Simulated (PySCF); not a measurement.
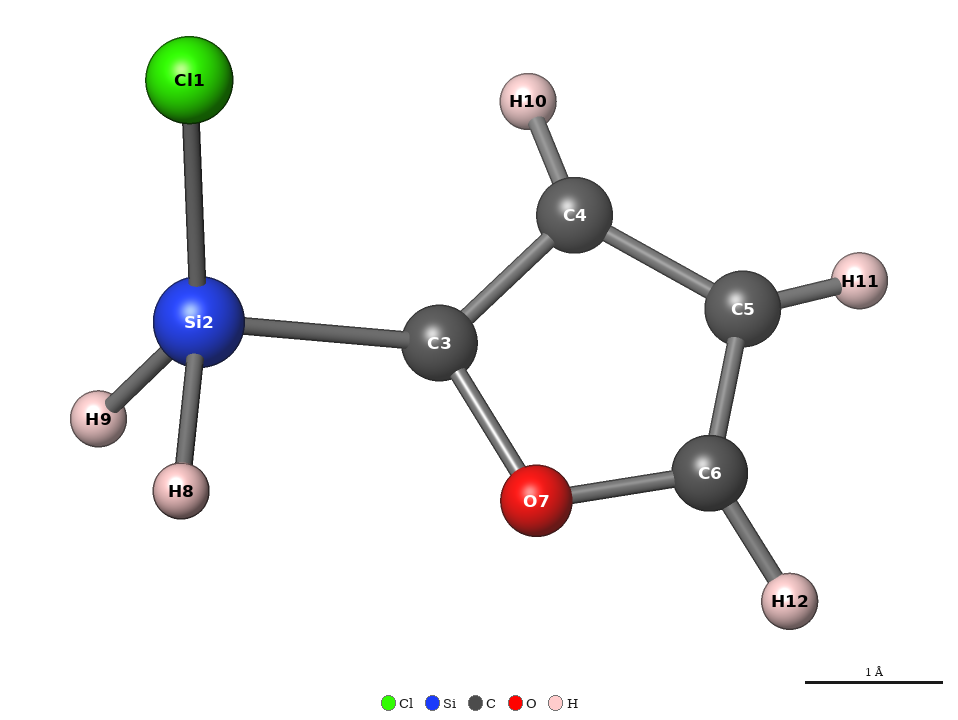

The view is orthographic, and the bar gives the scale. Geometry: a frame of a GFN2-xTB molecular-dynamics simulation, not a minimum.

Give an XYZ file in the frame of the picture: x to the right, y up, z towards the viewer, origin at the mean of the atomic positions.

```xyz
12
C4H5ClOSi
Cl  -2.18   1.94   1.64
Si  -2.11   0.17   0.65
C   -0.35   0.01  -0.20
C    0.64   0.95  -0.64
C    1.87   0.26  -0.59
C    1.63  -0.94   0.06
O    0.36  -1.14   0.24
H   -2.24  -1.07   1.53
H   -2.85  -0.54  -0.33
H    0.30   1.78  -1.27
H    2.72   0.47  -1.12
H    2.21  -1.88   0.03
```

Cost: the PBE0/pcSseg-1 NMR shielding run behind this (12 atoms in its input) needed 43 s of wall time on one thread (processor not recorded).
